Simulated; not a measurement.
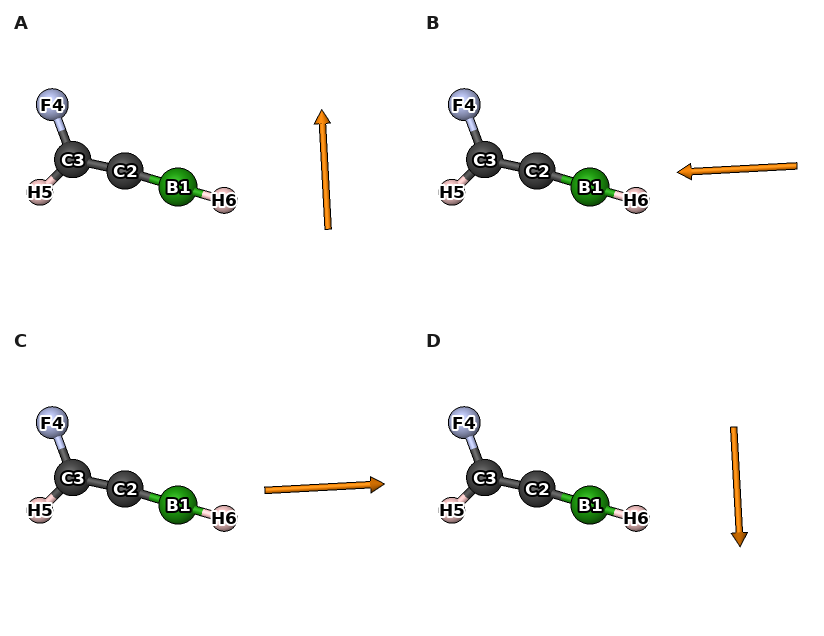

The same molecule four times, each with an arrow. Computed geometry: PBE0-D4/def2-TZVP optimisation. No frequency run is at hand to confirm it as a minimum. Method: RKS PBE0-D4/def2-TZVP.

Question: Which arrow points along the dipole moment, from the negative to the positive end?

Answer: D. The dipole moment is 1.23 D; it points from the side of F4 to the side of H6 (the outermost atoms at the two ends).

Timing: the PBE0-D4/def2-TZVP run behind this (6 atoms in its input) took 17 s of wall time on 2 threads of Arm Neoverse V1. The host was shared, so the time is rough. The program was a development build.
